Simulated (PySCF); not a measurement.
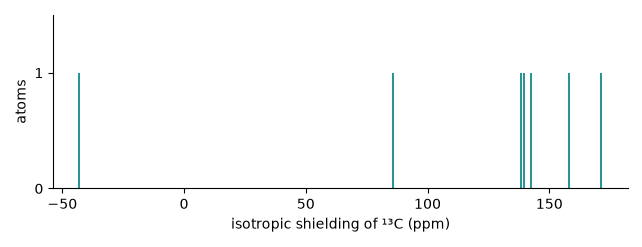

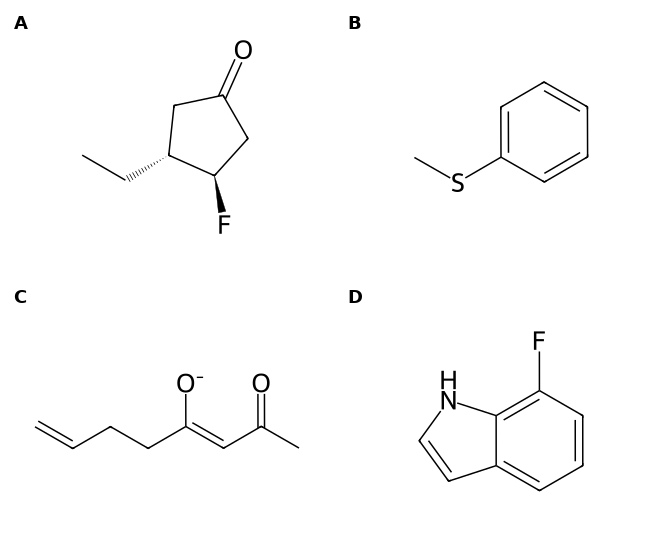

The sticks are computed shieldings of one of the molecules, for one fixed geometry (PBE0-D3(BJ)/def2-SVP) with near-equal lines merged to their mean. Low shielding means a high chemical shift. Method: GIAO PBE0/pcSseg-1 NMR shielding, non-relativistic, IEF-PCM acetonitrile (PySCF 2.14.0).

Which molecule gives this pattern?

Answer. A, `CC[C@@H]1CC(=O)C[C@H]1F`. Its 7 C atoms give lines at −43.0, 85.9, 138.2, 139.6, 142.3, 158.1, 171.4 ppm.

Cost: 4 timed runs behind this (PBE0/pcSseg-1 NMR shielding; inputs of 16 to 21 atoms) took 26 to 46 s of wall time each, on one thread (processor not recorded).
